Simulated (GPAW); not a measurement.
# Work function of 1T-VS2 monolayer at several levels, part 2 of 2

Wanted: work functions and dipole of 1T-VS2 monolayer, with the cost of each level.

GPAW 26.7.0; GPAW, PAW setups; layer in a repeated cell with vacuum, relaxation of atoms and in-plane cell (the session's first sound run).

So far, upper work function (eV): step 3 (the slab's potential, PBE, GPAW) 5.53; step 4 (RPBE) 5.43; step 5 (GPAW, PAW setups) 5.89.

### Step 6. Self-consistent run: xc = "LDA"

Level of this step: GPAW, PAW setups; slab in vacuum (GPAW).

The same geometry under LDA, to see how far the functional moves the levels against the vacuum.

Contents of run.py:

```python
import json
import numpy as np
from ase import Atoms
from gpaw import GPAW, PW

slab = Atoms(
    ['S', 'V', 'S'],
    positions=[
        [1.59560, 0.92122, 9.00000],
        [-0.00000, -0.00000, 10.47235],
        [0.00000, 1.84243, 11.94468]],
    cell=[[3.19119, 0.0, 0.0], [-1.5956, 2.76365, 0.0], [0.0, 0.0, 20.9447]],
    pbc=[True, True, False],
    magmoms=[0.0, 1.0, 0.0])

slab.calc = GPAW(mode=PW(400), xc='LDA', kpts={'size': (12, 12, 1), 'gamma': True},
                 occupations={'name': 'fermi-dirac', 'width': 0.05}, nbands='160%',
                 convergence={'density': 1e-05}, maxiter=200,
                 poissonsolver={'dipolelayer': 'xy'},
                 symmetry={'tolerance': 1e-3}, txt='slab.txt')
result = {}
energy = slab.get_potential_energy()
fermi = slab.calc.get_fermi_level()
v = slab.calc.get_electrostatic_potential().mean((0, 1)) - fermi
n = slab.calc.get_pseudo_density().mean((0, 1))
L = slab.cell[2, 2]
z = np.arange(len(v)) * L / len(v)
low, high = slab.positions[:, 2].min(), slab.positions[:, 2].max()
below, above = np.interp([low - 6.8, high + 6.8], z, v)
slopes = [np.interp(x, z, np.gradient(v, z)) for x in (low - 6.8, high + 6.8)]
eps = np.array([[slab.calc.get_eigenvalues(k, s) for k in range(len(slab.calc.get_ibz_k_points()))]
                for s in range(slab.calc.get_number_of_spins())]) - fermi
top, bottom = eps[eps < 0].max(), eps[eps > 0].min()
dipole = slab.get_dipole_moment()[2]
print(f'energy {energy:.4f} eV, Fermi level {fermi:.4f} eV, dipole {dipole:.5f} e A')
print(f'potential 6.8 A off the faces, from the Fermi level: lower {below:.4f} eV, upper {above:.4f} eV')
print(f'slope of the potential there: lower {slopes[0]:.5f}, upper {slopes[1]:.5f} eV/A')
print(f'nearest levels on the mesh: {top:.4f} and {bottom:.4f} eV')
print('magnetic moment', round(slab.get_magnetic_moment(), 3))
result.update(energy=energy, fermi=fermi, dipole=dipole, below=below, above=above, slopes=slopes, edges=[top, bottom],
              z=z.tolist(), v=v.tolist(), n=n.tolist(), positions=slab.positions.tolist(),
              forces=slab.get_forces(apply_constraint=False).tolist(), moments=slab.get_magnetic_moments().tolist())
json.dump(result, open('result.json', 'w'))
```

Started as:

```bash
$ OMP_NUM_THREADS=1 OPENBLAS_NUM_THREADS=1 python run.py
```

The program printed:

```text
energy -21.4902 eV, Fermi level -2.3478 eV, dipole -0.00013 e A
potential 6.8 A off the faces, from the Fermi level: lower 5.7745 eV, upper 5.7771 eV
slope of the potential there: lower 0.00002, upper -0.00002 eV/A
nearest levels on the mesh: -0.0233 and 0.0545 eV
magnetic moment 0.0
```

Elapsed: 31 s, on 1 thread of INTEL XEON PLATINUM 8581C at 2.30GHz (Emerald Rapids), shared host; peak memory 0.23 GiB.

Numbers from this step:

| Property | Result |
| --- | --- |
| dipole along the normal | -1.32e-4 e·Å |
| levels nearest the Fermi level on the mesh | -0.02331, 0.05449 eV from the Fermi level |
| upper work function | 5.777 eV |
| lower work function | 5.774 eV |
| sum of the site moments | 0 μB |

The upper face's work function is 5.777 eV, against 5.526 eV in the first plane-wave PBE run at this geometry.

### Step 7. OptPBE vdW: xc = "optPBE-vdW"

The same geometry under optPBE-vdW, to see how far the functional moves the levels against the vacuum (the van der Waals functionals take revPBE setups).

Edit run.py of step 6 so:

```diff
@@ -15,3 +15,3 @@
 
-slab.calc = GPAW(mode=PW(400), xc='LDA', kpts={'size': (12, 12, 1), 'gamma': True},
+slab.calc = GPAW(mode=PW(400), xc='optPBE-vdW', kpts={'size': (12, 12, 1), 'gamma': True},
                  occupations={'name': 'fermi-dirac', 'width': 0.05}, nbands='160%',
```

The program printed:

```text
energy -38.2824 eV, Fermi level -2.2738 eV, dipole -0.00013 e A
potential 6.8 A off the faces, from the Fermi level: lower 5.7543 eV, upper 5.7570 eV
slope of the potential there: lower 0.00002, upper -0.00002 eV/A
nearest levels on the mesh: -0.0031 and 0.0232 eV
magnetic moment 0.313
```

The job ended after 50 s (1 thread; peak memory 0.36 GiB).

Numbers from this step:

| Property | Result |
| --- | --- |
| levels nearest the Fermi level on the mesh | -0.003092, 0.02318 eV from the Fermi level |
| upper work function | 5.757 eV |
| lower work function | 5.754 eV |
| site moments | -0.01923, 0.3210, -0.01923 μB |
| sum of the site moments | 0.2825 μB |

Electrostatic potential energy of an electron (without an applied field's), less the Fermi level, planar mean against z:

```
z (Å)  electrostatic potential energy of an electron (without an applied field's), less the Fermi level, planar mean (eV)
    0                                                                                                                5.76
    2                                                                                                                5.75
    4                                                                                                                5.75
    6                                                                                                                5.75
    8                                                                                                                3.50
   10                                                                                                               -8.10
   12                                                                                                               -18.0
   14                                                                                                                5.66
   16                                                                                                                5.76
   18                                                                                                                5.76
   20                                                                                                                5.76
```

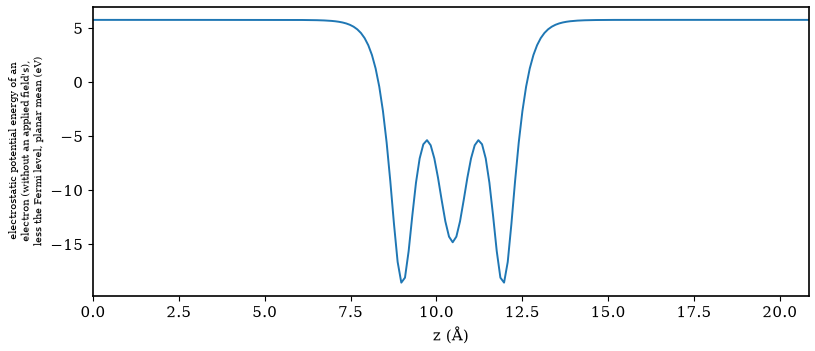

Electrostatic potential energy of an electron (without an applied field's), less the Fermi level, planar mean, plotted against z.

The upper face's work function is 5.757 eV, against 5.526 eV in the first plane-wave PBE run at this geometry.

### Step 8. Self-consistent run: xc = "revPBE"

The same geometry under revPBE, to see how far the functional moves the levels against the vacuum.

Edit run.py of step 7 so:

```diff
@@ -15,3 +15,3 @@
 
-slab.calc = GPAW(mode=PW(400), xc='optPBE-vdW', kpts={'size': (12, 12, 1), 'gamma': True},
+slab.calc = GPAW(mode=PW(400), xc='revPBE', kpts={'size': (12, 12, 1), 'gamma': True},
                  occupations={'name': 'fermi-dirac', 'width': 0.05}, nbands='160%',
```

The program printed:

```text
energy -18.2669 eV, Fermi level -1.9998 eV, dipole -0.00013 e A
potential 6.8 A off the faces, from the Fermi level: lower 5.4265 eV, upper 5.4292 eV
slope of the potential there: lower 0.00002, upper -0.00002 eV/A
nearest levels on the mesh: -0.0075 and 0.0017 eV
magnetic moment 0.496
```

Elapsed: 34 s, on 1 thread; peak memory 0.24 GiB.

Numbers from this step:

```
levels nearest the Fermi level on the mesh : -0.007507, 0.001692 eV from the Fermi level
upper work function                        : 5.429 eV
lower work function                        : 5.427 eV
site moments                               : -0.02990, 0.5034, -0.02990 μB
sum of the site moments                    : 0.4436 μB
```

Electrostatic potential energy of an electron (without an applied field's), less the Fermi level, planar mean against z:

```
z (Å)  electrostatic potential energy of an electron (without an applied field's), less the Fermi level, planar mean (eV)
    0                                                                                                                5.43
    2                                                                                                                5.43
    4                                                                                                                5.43
    6                                                                                                                5.42
    8                                                                                                                3.30
   10                                                                                                               -8.21
   12                                                                                                               -18.1
   14                                                                                                                5.35
   16                                                                                                                5.43
   18                                                                                                                5.43
   20                                                                                                                5.43
```

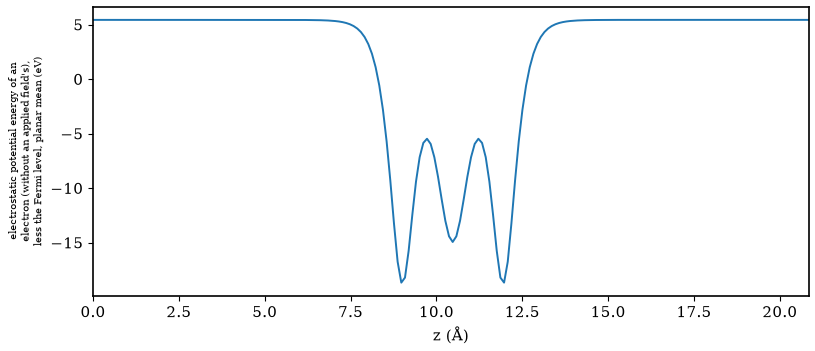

Electrostatic potential energy of an electron (without an applied field's), less the Fermi level, planar mean, plotted against z.

The upper face's work function is 5.429 eV, against 5.526 eV in the first plane-wave PBE run at this geometry.

### Step 9. Real-space grid: mode = "fd"

A real-space grid is a second complete basis, so it checks the plane-wave result.

Edit run.py of step 8 so:

```diff
@@ -3,3 +3,3 @@
 from ase import Atoms
-from gpaw import GPAW, PW
+from gpaw import GPAW
 
@@ -15,3 +15,3 @@
 
-slab.calc = GPAW(mode=PW(400), xc='revPBE', kpts={'size': (12, 12, 1), 'gamma': True},
+slab.calc = GPAW(mode='fd', h=0.18, xc='PBE', kpts={'size': (12, 12, 1), 'gamma': True},
                  occupations={'name': 'fermi-dirac', 'width': 0.05}, nbands='160%',
```

The program printed:

```text
energy -19.2103 eV, Fermi level -5.5244 eV, dipole -0.00014 e A
potential 6.8 A off the faces, from the Fermi level: lower 5.5231 eV, upper 5.5257 eV
slope of the potential there: lower -0.00000, upper 0.00000 eV/A
nearest levels on the mesh: -0.0695 and 0.0032 eV
magnetic moment 0.352
```

Wall time 4.1 min (1 thread); peak memory 0.65 GiB.

This step gave:

| Quantity | Value |
| --- | --- |
| dipole along the normal | -1.36e-4 e·Å |
| levels nearest the Fermi level on the mesh | -0.06951, 0.003218 eV from the Fermi level |
| upper work function | 5.526 eV |
| lower work function | 5.523 eV |
| site moments | -0.02207, 0.3611, -0.02207 μB |
| sum of the site moments | 0.3169 μB |

The upper face's work function is 5.526 eV, against 5.526 eV in the first plane-wave PBE run at this geometry.

### Step 10. Atomic orbitals: mode = "lcao"

Atom-centred orbitals end a few angstrom from the surface, which tests how much the density's tail matters.

Edit run.py of step 9 so:

```diff
@@ -15,4 +15,4 @@
 
-slab.calc = GPAW(mode='fd', h=0.18, xc='PBE', kpts={'size': (12, 12, 1), 'gamma': True},
-                 occupations={'name': 'fermi-dirac', 'width': 0.05}, nbands='160%',
+slab.calc = GPAW(mode='lcao', basis='dzp', h=0.18, xc='PBE', kpts={'size': (12, 12, 1), 'gamma': True},
+                 occupations={'name': 'fermi-dirac', 'width': 0.05}, nbands='120%',
                  convergence={'density': 1e-05}, maxiter=200,
```

The program printed:

```text
energy -18.4618 eV, Fermi level -5.4776 eV, dipole -0.00014 e A
potential 6.8 A off the faces, from the Fermi level: lower 5.4762 eV, upper 5.4789 eV
slope of the potential there: lower 0.00000, upper 0.00000 eV/A
nearest levels on the mesh: -0.0692 and 0.0201 eV
magnetic moment 0.362
```

The job ended after 3.8 min (1 thread; peak memory 0.28 GiB).

Numbers from this step:

```yaml
levels_nearest_the_fermi_level_on_the_mesh: -0.06921, 0.02009 eV from the Fermi level
upper_work_function: 5.479 eV
lower_work_function: 5.476 eV
site_moments: -0.02273, 0.3720, -0.02273 μB
sum_of_the_site_moments: 0.3265 μB
```

Table of electrostatic potential energy of an electron (without an applied field's), less the Fermi level, planar mean by z:

```
z (Å)  electrostatic potential energy of an electron (without an applied field's), less the Fermi level, planar mean (eV)
    0                                                                                                                5.48
    1                                                                                                                5.48
    2                                                                                                                5.48
    3                                                                                                                5.48
    4                                                                                                                5.48
    5                                                                                                                5.48
    6                                                                                                                5.48
    7                                                                                                                5.42
    8                                                                                                                3.37
    9                                                                                                               -18.6
   10                                                                                                               -8.21
   11                                                                                                               -7.31
   12                                                                                                               -18.3
   13                                                                                                                3.74
   14                                                                                                                5.43
   15                                                                                                                5.48
   16                                                                                                                5.48
   17                                                                                                                5.48
   18                                                                                                                5.48
   19                                                                                                                5.48
   20                                                                                                                5.48
```

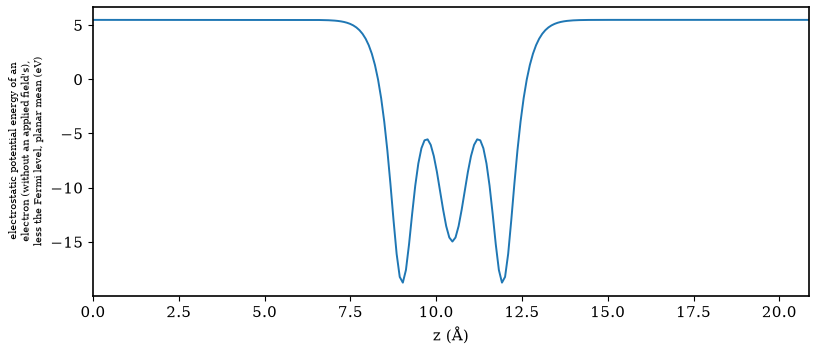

Electrostatic potential energy of an electron (without an applied field's), less the Fermi level, planar mean against z.

The upper face's work function is 5.479 eV, against 5.526 eV in the first plane-wave PBE run at this geometry.

### Step 11. Cost and result by level

Times are for 1 thread of INTEL XEON PLATINUM 8581C at 2.30GHz (Emerald Rapids), shared host. The series side by side:

```
no.         run  upper work function (eV)  lower work function (eV)     time  memory (GiB)
  1          pw                     5.526                     5.523     37 s          0.24
  2        RPBE                     5.430                     5.427     32 s          0.24
  3     vdW DF2                     5.892                     5.889     45 s          0.36
  4         LDA                     5.777                     5.774     31 s          0.23
  5  optPBE vdW                     5.757                     5.754     50 s          0.36
  6      revPBE                     5.429                     5.427     34 s          0.24
  7          fd                     5.526                     5.523  4.1 min          0.65
  8        lcao                     5.479                     5.476  3.8 min          0.28
```

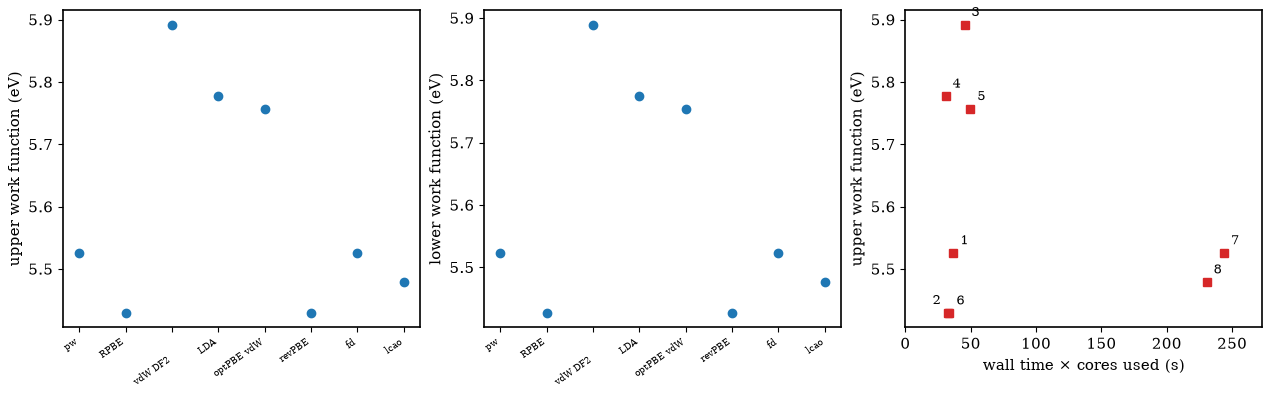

The series as plots; the last panel sets the first result against cost, with the runs numbered as in the table.

### Step 12. Side by side

Results and costs are gathered.

This step: comparison of work functions, dipole and cost (GPAW 26.7.0).

Ladder, by row:

```
      step  code  work function, upper (eV)  work function, lower (eV)  dipole (e Å)  wall time (s)  peak memory (GiB)  threads
        pw  GPAW                      5.526                      5.523      -1.32e-4          36.74               0.24        1
      RPBE  GPAW                       5.43                      5.427      -1.32e-4          32.25               0.24        1
   vdW-DF2  GPAW                      5.892                      5.889      -1.33e-4          45.24               0.36        1
       LDA  GPAW                      5.777                      5.774      -1.32e-4          30.74               0.23        1
optPBE-vdW  GPAW                      5.757                      5.754      -1.32e-4           49.7               0.36        1
    revPBE  GPAW                      5.429                      5.427      -1.32e-4          33.71               0.24        1
        fd  GPAW                      5.526                      5.523      -1.36e-4          243.8               0.65        1
      lcao  GPAW                      5.479                      5.476      -1.36e-4          230.5               0.28        1
```

### Step 13. Results

- work function, both faces: 5.53 eV
- dipole along the normal: -1.3e-4 e Å

With plane waves and PBE the work function is 5.53 eV on the upper face and 5.52 eV on the lower. Over the sound runs of the table the upper face's work function spans 5.429 (revPBE) to 5.892 eV (vdW-DF2). One magnetic start was tried; another order may lie lower. The layer's cell and atoms come from the relaxation; spin-orbit coupling and temperature are left out.

[Logs are printed without paths, hosts, clocks, repeated set-up lines and the standing remarks that a program may print on its own settings, such as how far it seeks lower states.]

[Hosts, paths, dates, database ids (printed as entryN), source tags and the programs' standing remarks are cut or masked in the printed files.]
